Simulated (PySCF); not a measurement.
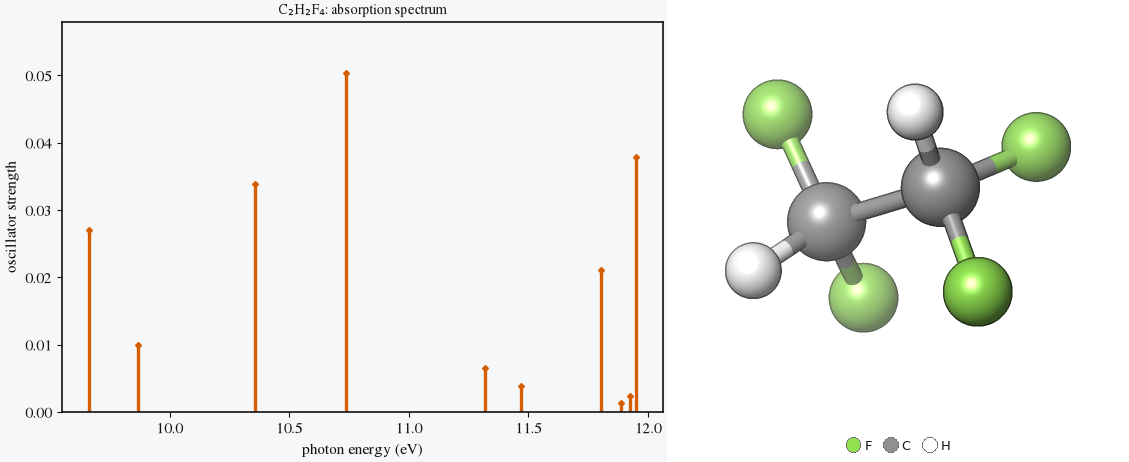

Computed absorption of C₂H₂F₄ (1,1,2,2-tetrafluoroethane), SMILES FC(F)C(F)F. Vertical TDDFT excitations, ωB97X-D/def2-SVPD with PySCF 2.14.0, at a PBE0-D3(BJ)/def2-SVP geometry (no frequency check), gas phase. Only the first 10 singlet excitations are included.

Does any vertical transition fall in the visible?

Answer. No singlet lies below 3.1 eV (beyond 400 nm), so at this level no vertical transition falls in the visible.

Which of the computed transitions is the brightest, and what character does the calculation give it?

Answer. S4 at 10.74 eV (115 nm), f = 0.050, mainly HOMO → LUMO+3 (72 %).

List the transitions behind the spectrum.

Answer.
| state | E (eV) | λ (nm) | f | main character |
| --- | --- | --- | --- | --- |
| S1 | 9.66 | 128 | 0.027 | HOMO → LUMO (85 %) |
| S2 | 9.87 | 126 | 0.010 | HOMO → LUMO+1 (80 %) |
| S3 | 10.36 | 120 | 0.034 | HOMO → LUMO+2 (79 %) |
| S4 | 10.74 | 115 | 0.050 | HOMO → LUMO+3 (72 %) |
| S5 | 11.32 | 110 | 0.006 | HOMO−1 → LUMO (56 %) |
| S6 | 11.47 | 108 | 0.004 | HOMO−1 → LUMO+1 (61 %) |
| S7 | 11.80 | 105 | 0.021 | HOMO−1 → LUMO+2 (38 %) |
| S8 | 11.89 | 104 | 0.001 | HOMO−2 → LUMO (64 %) |
| S9 | 11.92 | 104 | 0.002 | HOMO−3 → LUMO (32 %) |
| S10 | 11.95 | 104 | 0.038 | HOMO → LUMO+4 (40 %) |

Known limits of this run: one conformer of a flexible molecule; core orbitals are frozen in the response.

Time and hardware: the TDDFT wB97X-D/def2-SVPD run behind this (8 atoms in its input) took 51 s on one thread (processor not recorded).
